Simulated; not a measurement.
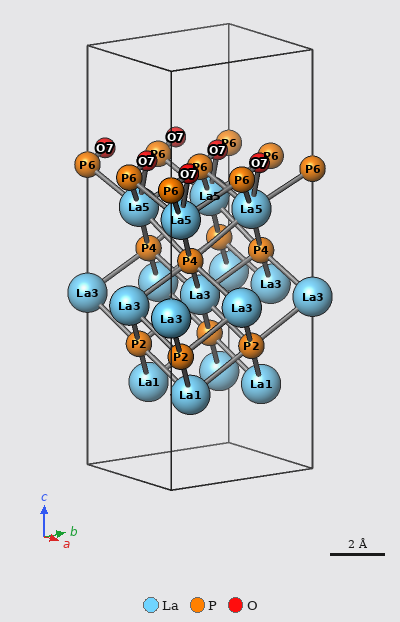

*The structure (ball-and-stick view of the 2 × 2 repeat of the cell, with the vacuum cut short, seen slightly off an axis; atoms are numbered from 1 in the order of the input).*

Run report: La₃P₃O, single-point calculation (part 1 of 3)

- system: La₃P₃O (slab, 7 atoms in the cell)
- method: DFT, PBE, plane waves, PAW, no spin polarisation

Figures and captions count atoms from 1; the log counts them from 0 in places.

### The input
```yaml
crystal:
  lattice:
    - [4.280322271, 0.0, 0.0]
    - [-2.1401611355, 3.7068678231, 0.0]
    - [0.0, 0.0, 27.7371712489]
  atoms:
    - { symbol: La, position: [0.3333333333, 0.6666666667, 0.3064479764] }
    - { symbol: P, position: [0.6666666667, 0.3333333333, 0.3694477046] }
    - { symbol: La, position: [0.0, 0.0, 0.4324474328] }
    - { symbol: P, position: [0.3333333333, 0.6666666667, 0.489435668] }
    - { symbol: La, position: [0.6666666667, 0.3333333333, 0.5567400001] }
    - { symbol: P, position: [0.0, 0.0, 0.6074909442] }
    - { symbol: O, position: [0.0, 0.25, 0.6267495236] }
basis:
  ecutwfc: 420
kpoints:
  mp_grid: { grid: [9, 9, 1] }
hamiltonian:
  xc: pbe
scf:
  occupations: { method: tetrahedron_uncorrected }
  mixing: { preconditioner: kerker }
  initial_density: { chi_scale: 0.0 }
output:
  forces: true
  eigenvalues: true
efield:
  axis: 3
  dipole_correction: true
  ramp_width: 0.04
```

Launch command:
```bash
dft run input.yaml --threads 2 --pin off --max-ram 5632MiB --backend cpu --events-out ev --progress --plain --runs-dir out
```

### Output
```
Engine: dft, aarch64-unknown-linux-gnu
Pseudopotentials: kind: paw
Pseudopotential: La, paw, valence charge 11, recommended cutoff 420 eV (normal), La.paw
Pseudopotential: P, paw, valence charge 5, recommended cutoff 420 eV (normal), P.paw
Pseudopotential: O, paw, valence charge 6, recommended cutoff 420 eV (normal), O.paw
Functional definition: PBE
  parameter kappa = 0.804
  parameter beta = 0.06672455060314922
  exchange = pbe_x(kappa = kappa, mu = beta*pi^2/3)
  correlation = pbe_c(beta = beta)
Crystal: 7 atoms, lattice volume = 440.094 Å³
Basis set: ecut = 420 eV, 8559 PW (Γ), exchange–correlation on 60×60×384 points (8 copies of the dense FFT grid, shifted against one another)
Bands: 34, of which v1, the nominal top of the filled ones, is band 27 counted from 1 (26 counted from 0)
Symmetry: 1 space group operations
Space group: P1 (ITA 1), of the structure as read, at distance tolerance 7.6e-5 Å
k-points: 41 of 81 (time reversal used)
Non-local potential: La, projectors of the file, l = 0: 3, l = 1: 2, l = 2: 2, l = 3: 3
Non-local potential: P, projectors of the file, l = 0: 2, l = 1: 2, l = 2: 2
Non-local potential: O, projectors of the file, l = 0: 2, l = 1: 2, l = 2: 1
PAW form: soft (Blöchl's): semilocal exchange-correlation on the pseudo side does not see the compensation charge
PAW one-centre angular grid: La, 590 points (default); XC on 64 Gauss nodes
PAW one-centre angular grid: P, 110 points (default); XC on 64 Gauss nodes
PAW one-centre angular grid: O, 110 points (default); XC on 64 Gauss nodes
Initial density: superposition of atomic densities (chi_scale 0, normalization cell)
Initial wavefunctions: pseudopotential atomic-orbital guess
Functional: x = pbe(κ = 0.804, μ = 0.2195149727645171), c = pbe(β = 0.06672455060314922)
```

The run behind this (7 atoms in its input) took 2.1 min of wall time on 2 threads of Arm Neoverse V1, with a peak memory of 0.83 GiB. The host was shared, and the program was a development build.
